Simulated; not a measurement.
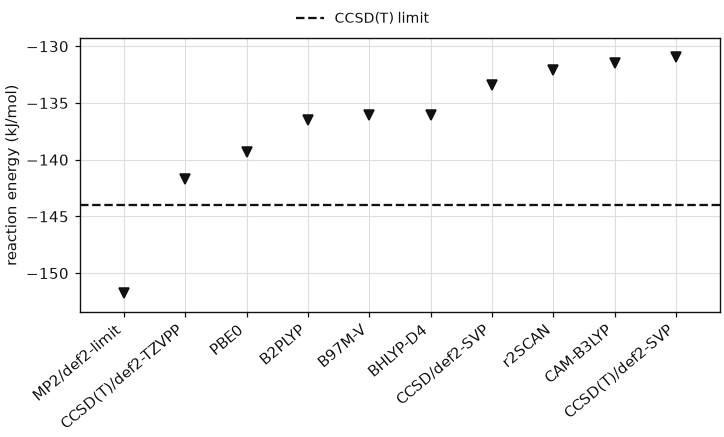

Electronic reaction energy of CH₄BrFSi (FC[SiH2]Br) + H₂ ([H][H]) → CH₅BrSi (C[SiH2]Br) + HF (F) (SMILES in brackets) at several levels (functionals in def2-TZVPP unless a basis is named), isolated molecules at PBE0-D4 triple-zeta geometries, minima by their frequencies, no zero-point or thermal terms. The line is frozen-core CCSD(T) at the basis limit (MP2 extrapolated from triple and quadruple zeta, plus CCSD(T) less MP2 in a smaller set). B2PLYP holds a correlation term that converges slowly with the basis, so part of the distance to the limit is basis error. No dispersion term is added to PBE0, B2PLYP, r2SCAN and CAM-B3LYP. The distance of CCSD(T)/def2-TZVPP, CCSD/def2-SVP and CCSD(T)/def2-SVP to the limit includes basis error.

What range do the values span, the line included?

From −151.8 kJ/mol (MP2/def2-limit) to −131.0 kJ/mol (CCSD(T)/def2-SVP).

Which level comes closest to the line (CCSD(T) limit), and which misses most?

Closest CCSD(T)/def2-TZVPP (−141.7 kJ/mol), against −144.0 kJ/mol; farthest CCSD(T)/def2-SVP (−131.0 kJ/mol).

Caveats: no scalar relativity up to krypton; outer-core shells are correlated without core-valence functions, which makes the correlated values less sure; one conformer of each flexible molecule.
